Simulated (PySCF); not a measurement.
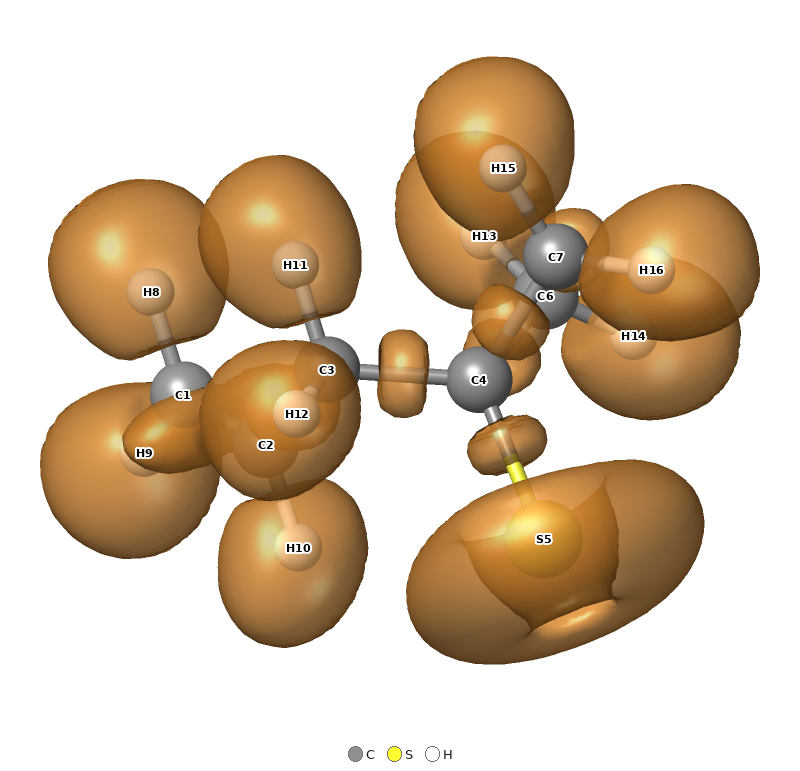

Figure. C$_{6}$H$_{9}$S (charge −1). Isosurface of the ELF at 0.8 (orange), seen at a tilt. Core shells and regions of very low density are left out.

Geometry: GFN2-xTB.

These are results of PBE0/pcSseg-1, SCF density, gas phase, non-relativistic in PySCF, not measurements.

The calculation's input:

```
{"job": {"kind": "nmr", "xc": "PBE0", "basis": "pcSseg-1"}, "charge": -1, "multiplicity": 1}
C      2.423389    -0.240339     0.810542
C      1.551203    -0.592718    -0.118599
C      0.558478     0.313627    -0.752559
C     -0.854226    -0.244124    -0.554578
S     -1.206683    -1.694617    -1.511100
C     -1.441342    -0.088414     0.823723
C     -1.942940     0.768227    -0.306414
H      2.501803     0.778684     1.162329
H      3.101393    -0.947764     1.263464
H      1.481354    -1.620213    -0.451382
H      0.638133     1.325932    -0.337346
H      0.742959     0.359466    -1.831148
H     -0.845772     0.383261     1.598091
H     -2.091541    -0.871224     1.188524
H     -1.697226     1.825630    -0.294453
H     -2.926582     0.553528    -0.700507
```

Launched as:

```sh
OMP_NUM_THREADS=1 python probes_run.py task.json out
```

What do the ELF domains correspond to?

Answer. The ELF exceeds this value in six regions between bonded C–C atoms (shared pairs), one region between bonded C–S atoms (shared pairs), nine regions around hydrogen nuclei and one ring or bowl of non-bonding electrons around S. Along the contacts the grid gives the following. C–C (1.32 Å): the ELF peaks at about 0.90 between the atoms: a multiple bond. C–S (1.77 Å): the ELF peaks at about 0.90 between the atoms, as expected for localised, covalent bonding.

Time and hardware: the PBE0/pcSseg-1 NMR shielding run behind this (16 atoms in its input) needed 82 s (wall time) on one thread (processor not recorded).
